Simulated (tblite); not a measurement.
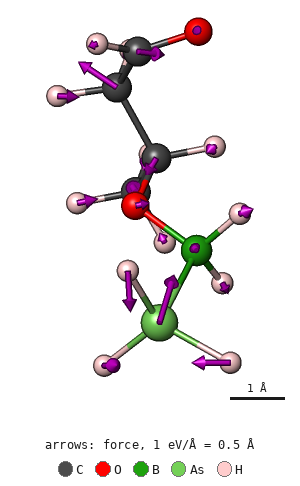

Starting geometry of C4H12AsBO2 with the computed forces as purple arrows. The picture is a ball-and-stick view, seen from a free direction.

Computed with GFN2-xTB geometry optimisation, gas phase (tblite). 

Question: What follows when this structure is relaxed?

Answer: It isn't relaxed: the largest force vector, on the As atom, is 2.62 eV/Å. The final displacements have little in common with the starting forces (cosine between the two patterns 0.18). The largest move after the best rigid fit is that of an H atom, 2.92 Å. Largest moves by element: H 2.92 Å, B 1.63 Å, O 1.34 Å, As 0.96 Å, C 0.72 Å. Among the contacts that change: As–B 2.056 → 3.598 Å, B–O 1.494 → 1.323 Å, As–H 1.564 → 1.490 Å, As–O 2.909 → 2.858 Å. Bonds break: As–B (2.06 → 3.60 Å). Among the angles between lasting bonds that change: H–As–H 116.5° → 87.8°, H–As–H 116.7° → 89.2°, C–O–B 111.7° → 124.6°. Groups turn about C–C by about 65°. Over 213 geometry steps the energy falls by 60.6 kcal/mol.

Timing: the GFN2-xTB geometry optimisation behind this (20 atoms in its input) took 1.4 s on one thread of Arm Neoverse V2, with a peak memory of 0.18 GiB. The host was shared with other jobs.
